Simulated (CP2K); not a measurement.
**Si3H7 (SMILES [SiH3][SiH][SiH3]): UPBE/DZVP-MOLOPT-SR-GTH (core potential)**

Aim: the vertical doublet–quartet gap of Si3H7 at UPBE/DZVP-MOLOPT-SR-GTH (core potential), from 2 runs. 

The calculation is run with CP2K 2026.2.

## Step 1: The structure to begin with

The species is Si3H7 (10 atoms), meant as a doublet with charge 0. SMILES: `[SiH3][SiH][SiH3]`. The shape is that of a PBE0-D4/def2-TZVP optimisation.

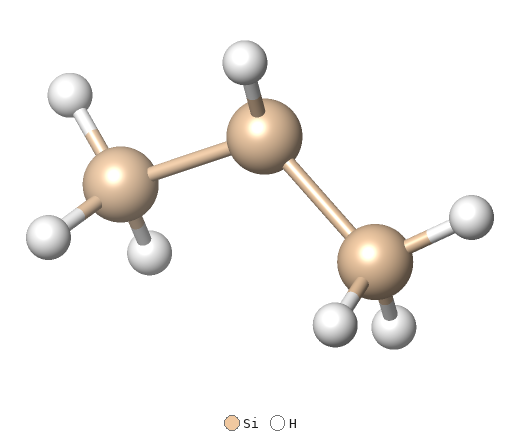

Viewed from a chosen angle; silicon light orange, hydrogen white.

## Step 2: The energy at UPBE/DZVP-MOLOPT-SR-GTH (core potential)

job.inp reads:

```
&GLOBAL
  PROJECT job
  RUN_TYPE ENERGY
  PRINT_LEVEL MEDIUM
&END GLOBAL
&FORCE_EVAL
  METHOD Quickstep
  &DFT
    BASIS_SET_FILE_NAME BASIS_MOLOPT
    POTENTIAL_FILE_NAME GTH_POTENTIALS
    MULTIPLICITY 2
    UKS T
    &QS
      METHOD GPW
      EPS_DEFAULT 1.0E-10
    &END QS
    # real-space grids
    &MGRID
      CUTOFF 400
      REL_CUTOFF 50
      NGRIDS 4
    &END MGRID
    # isolated system
    &POISSON
      PERIODIC NONE
      POISSON_SOLVER MULTIPOLE
    &END POISSON
    &SCF
      SCF_GUESS ATOMIC
      EPS_SCF 1.0E-05
      MAX_SCF 40
      &OT
        MINIMIZER DIIS
        PRECONDITIONER FULL_ALL
      &END OT
      &OUTER_SCF
        EPS_SCF 1.0E-05
        MAX_SCF 2
      &END OUTER_SCF
    &END SCF
    # functional
    &XC
      &XC_FUNCTIONAL PBE
      &END XC_FUNCTIONAL
    &END XC
    # extra output
    &PRINT
      &MOMENTS
        PERIODIC F
        REFERENCE COM
        MAX_MOMENT 1
      &END MOMENTS
      &MO_CUBES
        NLUMO 2
        NHOMO -1
        WRITE_CUBE F
      &END MO_CUBES
      &HIRSHFELD OFF
      &END HIRSHFELD
    &END PRINT
  &END DFT
  # atoms, cell and kinds
  &SUBSYS
    &CELL
      ABC 11.6 11 12.1
      PERIODIC NONE
    &END CELL
    &COORD
      Si    -1.326900     0.854900    -1.209200
      Si     0.719400    -0.131600    -0.719600
      Si     1.000400    -1.003300     1.416100
      H     -2.411900    -0.065200    -0.777100
      H     -1.443700     1.089800    -2.673000
      H     -1.505500     2.157900    -0.508900
      H      1.885800     0.672200    -1.184600
      H     -0.178100    -1.849500     1.741300
      H      1.115000     0.064100     2.449300
      H      2.228500    -1.840300     1.468800
    &END COORD
    &TOPOLOGY
      &CENTER_COORDINATES
      &END CENTER_COORDINATES
    &END TOPOLOGY
    &KIND Si
      BASIS_SET DZVP-MOLOPT-SR-GTH-q4
      POTENTIAL GTH-PBE-q4
    &END KIND
    &KIND H
      BASIS_SET DZVP-MOLOPT-SR-GTH-q1
      POTENTIAL GTH-PBE-q1
    &END KIND
  &END SUBSYS
&END FORCE_EVAL
```

Command:

```console
$ OMP_NUM_THREADS=1 cp2k.psmp -i job.inp > job.out 2>&1
```

What it wrote:

```text
CP2K| version string:                                       CP2K version 2026.2
[...]
 GLOBAL| Method name                                                        CP2K
[...]
 GLOBAL| Run type                                                         ENERGY
[...]
 DFT| Spin unrestricted (spin-polarized) Kohn-Sham calculation               UKS
 DFT| Multiplicity                                                             2
[...]
 DFT| Charge                                                                   0
[...]
 FUNCTIONAL| PBE:
 QS| Method:                                                                 GPW
[...]
 QS| Density cutoff [a.u.]:                                                200.0
[...]
 QS| Relative density cutoff [a.u.]:                                        25.0
[...]
                             - Atoms:                                         10
[...]
                             - Spherical basis functions:                     74
[...]
 Number of electrons:                                                         10
[...]
     1 OT DIIS     0.15E+00    2.5     0.07129190       -14.5509566073 -1.46E+01
[...]
    20 OT DIIS     0.15E+00    2.9     0.00000528       -15.8202245553 -4.12E-08
  *** SCF run converged in    20 steps ***
[...]
  Overlap energy of the core charge distribution:               0.00000005884372
  Self energy of the core charge distribution:                -40.64729499650880
  Core Hamiltonian energy:                                      9.88666874611637
  Hartree energy:                                              20.91111651473220
  Exchange-correlation energy:                                 -5.97071487848746
  Total energy:                                               -15.82022455530397
[...]
                     Mulliken Population Analysis
 #  Atom  Element  Kind  Atomic population (alpha,beta) Net charge  Spin moment
       1     Si       1         2.109230     2.096213    -0.205443     0.013018
       2     Si       1         2.468736     1.549514    -0.018250     0.919222
       3     Si       1         2.109364     2.096330    -0.205694     0.013035
       4     H        2         0.468487     0.469842     0.061671    -0.001355
       5     H        2         0.470157     0.468785     0.061058     0.001371
       6     H        2         0.483389     0.454277     0.062334     0.029111
       7     H        2         0.468574     0.472094     0.059332    -0.003519
       8     H        2         0.468428     0.469788     0.061785    -0.001360
       9     H        2         0.483449     0.454341     0.062210     0.029108
      10     H        2         0.470186     0.468816     0.060998     0.001370
 # Total charge and spin       10.000000     9.000000     0.000000     1.000000
[...]
  Dipole moment [Debye]
    X=  0.1704938E-01 Y=  0.3048469E-02 Z= -0.2043920E-01  Total=      0.0267906
[...]
 HOMO - LUMO gap [eV] :    3.504904
 ENERGY| Total FORCE_EVAL ( QS ) energy [hartree]            -15.820224555303970
[...]
```

Run time: 59 s. Hardware: 1 thread of Arm Neoverse V2, shared host; peak memory 1.4 GiB.

## Step 3: The quartet, same level

gas.inp reads:

```
&GLOBAL
    PROJECT_NAME gas
    RUN_TYPE ENERGY
    PRINT_LEVEL MEDIUM
&END

&FORCE_EVAL
    METHOD QS
    &DFT
        BASIS_SET_FILE_NAME BASIS_MOLOPT
        POTENTIAL_FILE_NAME GTH_POTENTIALS
        MULTIPLICITY 4
        UKS T
        ! Quickstep
        &QS
            METHOD GPW
            EPS_DEFAULT 1.0E-10
        &END
        &MGRID
            CUTOFF 400
            REL_CUTOFF 50
            NGRIDS 4
        &END
        ! no periodic images
        &POISSON
            PERIODIC NONE
            POISSON_SOLVER MULTIPOLE
        &END
        ! SCF settings
        &SCF
            SCF_GUESS ATOMIC
            EPS_SCF 1.0E-05
            MAX_SCF 40
            &OT
                MINIMIZER DIIS
                PRECONDITIONER FULL_ALL
            &END
            &OUTER_SCF
                EPS_SCF 1.0E-05
                MAX_SCF 2
            &END
        &END
        ! exchange and correlation
        &XC
            &XC_FUNCTIONAL PBE
            &END
        &END
        ! extra output
        &PRINT
            &MOMENTS
                PERIODIC F
                REFERENCE COM
                MAX_MOMENT 1
            &END
            &MO_CUBES
                NLUMO 2
                NHOMO -1
                WRITE_CUBE F
            &END
            &HIRSHFELD OFF
            &END
        &END
    &END
    &SUBSYS
        &CELL
            ABC 11.6 11 12.1
            PERIODIC NONE
        &END
        &COORD
            Si     4.564800     6.200700     4.952650
            Si     6.611100     5.214200     5.442250
            Si     6.892100     4.342500     7.577950
            H      3.479800     5.280600     5.384750
            H      4.448000     6.435600     3.488850
            H      4.386200     7.503700     5.652950
            H      7.777500     6.018000     4.977250
            H      5.713600     3.496300     7.903150
            H      7.006700     5.409900     8.611150
            H      8.120200     3.505500     7.630650
        &END
        &KIND Si
            BASIS_SET DZVP-MOLOPT-SR-GTH-q4
            POTENTIAL GTH-PBE-q4
        &END
        &KIND H
            BASIS_SET DZVP-MOLOPT-SR-GTH-q1
            POTENTIAL GTH-PBE-q1
        &END
    &END
&END
```

Command:

```console
$ OMP_NUM_THREADS=1 cp2k.psmp -i gas.inp > gas.out 2>&1
```

What it wrote, shortened:

```text
CP2K| version string:                                       CP2K version 2026.2
[...]
 GLOBAL| Method name                                                        CP2K
[...]
 GLOBAL| Run type                                                         ENERGY
[...]
 DFT| Spin unrestricted (spin-polarized) Kohn-Sham calculation               UKS
 DFT| Multiplicity                                                             4
[...]
 DFT| Charge                                                                   0
[...]
 FUNCTIONAL| PBE:
 QS| Method:                                                                 GPW
[...]
 QS| Density cutoff [a.u.]:                                                200.0
[...]
 QS| Relative density cutoff [a.u.]:                                        25.0
[...]
                             - Atoms:                                         10
[...]
                             - Spherical basis functions:                     74
[...]
 Number of electrons:                                                         11
[...]
     1 OT DIIS     0.15E+00    2.5     0.07325788       -14.1498918303 -1.41E+01
[...]
    15 OT DIIS     0.15E+00    2.8     0.00000969       -15.6131513766 -1.33E-07
  *** SCF run converged in    15 steps ***
[...]
  Overlap energy of the core charge distribution:               0.00000005884372
  Self energy of the core charge distribution:                -40.64729499650880
  Core Hamiltonian energy:                                     10.07226825968642
  Hartree energy:                                              20.92808681864549
  Exchange-correlation energy:                                 -5.96621151731230
  Total energy:                                               -15.61315137664547
[...]
                     Mulliken Population Analysis
 #  Atom  Element  Kind  Atomic population (alpha,beta) Net charge  Spin moment
       1     Si       1         2.382387     1.815121    -0.197508     0.567266
       2     Si       1         2.814688     1.229476    -0.044164     1.585213
       3     Si       1         2.382855     1.815043    -0.197898     0.567812
       4     H        2         0.470970     0.464103     0.064927     0.006867
[...]
  Dipole moment [Debye]
    X= -0.3978363E-01 Y= -0.8201214E-01 Z= -0.3170641E-01  Total=      0.0965092
[...]
 HOMO - LUMO gap [eV] :    1.039267
 ENERGY| Total FORCE_EVAL ( QS ) energy [hartree]            -15.613151376645469
[...]
```

Run time: 2.6 min. Hardware: 1 thread of Arm Neoverse V2, shared host; peak memory 1.4 GiB.

## Step 4: What came out

Level: UPBE/DZVP-MOLOPT-SR-GTH (core potential).

| quantity | value |
| --- | --- |
| doublet: total energy | -15.82022 Eh |
| doublet: dipole moment | 0.03 D |
| doublet: HOMO energy (highest over α and β) | -5.07 eV |
| doublet: LUMO energy (lowest over α and β) | -3.46 eV |
| doublet: ⟨S²⟩ | 0.755 |
| quartet: total energy | -15.61315 Eh |
| quartet: dipole moment | 0.10 D |
| quartet: HOMO energy (highest over α and β) | -1.55 eV |
| quartet: ⟨S²⟩ | 3.757 |
| vertical energy of the quartet above the doublet | 5.635 eV |

In words: At this shape the quartet lies 5.63 eV (544 kJ/mol) above the doublet.
